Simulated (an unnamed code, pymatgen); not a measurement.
**From a powder pattern to the unit cell**

Radiation: X-rays of λ = 0.6199 Å. One phase. It contains As, S and Al. Its calculated density is 3.19 g/cm³.

Calculated pattern (pymatgen): kinematic powder X-ray diffraction, neutral independent atoms without anomalous dispersion, Lorentz-polarisation factor of an unpolarised beam without monochromator, isotropic B of 0.63 Å² (As), 1.02 Å² (S) and 0.82 Å² (Al). Listed are lines of intensity 2 or more between 2° and 25°.

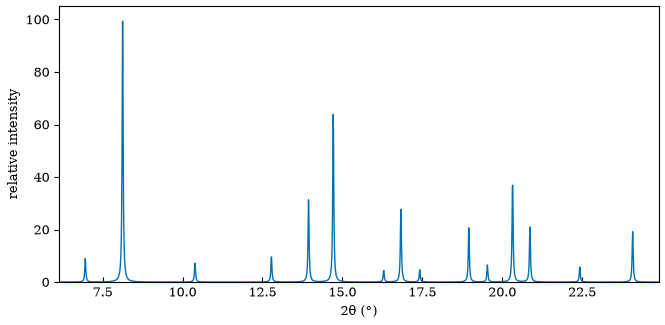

| 2θ (°) | I |
| --- | --- |
| 6.958 | 8.9 |
| 8.126 | 100.0 |
| 10.390 | 7.6 |
| 12.779 | 10.0 |
| 13.942 | 31.8 |
| 14.714 | 65.7 |
| 16.292 | 4.5 |
| 16.830 | 28.8 |
| 17.418 | 4.7 |
| 18.955 | 21.0 |
| 19.535 | 6.5 |
| 20.323 | 39.5 |
| 20.866 | 21.8 |
| 22.426 | 5.9 |
| 24.079 | 19.2 |

Q: What are the crystal system, the lattice parameters and the possible space groups?

A cell with tetragonal axes accounts for every line: 1/d² = (h² + k²)/a² + l²/c². Least squares over the listed lines gives 1/a² = 0.042668 and 1/c² = 0.009582 Å⁻².

```
2θ (°)  1/d² obs  hkl  1/d² calc
 6.958   0.03833  002    0.03833
 8.126   0.05226  101    0.05225
10.390   0.08534  110    0.08534
12.779   0.12892  103    0.12891
13.942   0.15333  004    0.15332
14.714   0.17068  200    0.17067
16.292   0.20899  202    0.20900
16.830   0.22292  211    0.22292
17.418   0.23865  114    0.23865
18.955   0.28222  105    0.28223
19.535   0.29959  213    0.29958
20.323   0.32399  204    0.32399
20.866   0.34134  220    0.34135
22.426   0.39361  301    0.39360
24.079   0.45288  215    0.45290
```

Cell: a = 4.8411 Å, c = 10.2156 Å; volume 239.4 Å³.

All indices obey h+k+l=2n, so the lattice is body-centred (I). The space group sets no further condition on zones or rows. Absences alone leave I4, I-4, I4/m, I422, I4mm, I-4m2, I-42m and I4/mmm; intensities must choose among them.

The cell's mass is ρV/1.6605 = 460 u, which 2 × AlAsS4 (230.16 u each) matches.

The pattern was computed from this structure, AlAsS₄, I-4m2 (no. 119):

| site | atom | x | y | z |
| --- | --- | --- | --- | --- |
| 2a | As | 0 | 0 | 0 |
| 4f | S | 0 | 1/2 | 0.0260 |
| 4e | S | 1/2 | 1/2 | 0.2702 |
| 2c | Al | 0 | 1/2 | 1/4 |

A made-up structure: cell and coordinates come from a PBEsol relaxation of a made-up starting structure.

Run times and hardware (AlAsS4), all on 4 threads of Intel Xeon Platinum 8581C at 2.10GHz (Emerald Rapids), shared host:

| program | run | level | atoms | k-mesh | cutoff | wall time |
| --- | --- | --- | --- | --- | --- | --- |
| pymatgen | X-ray powder pattern | – | – | – | – | 1.2 s |
| unnamed code | cell relaxation | PBEsol | 6 | 8×8×8 | 420 eV | 28 s |

[Logs are printed without paths, hosts, clocks, repeated set-up lines and the standing remarks that a program may print on its own settings, such as how far it seeks lower states.]

[A formula made up here can match a known compound.]
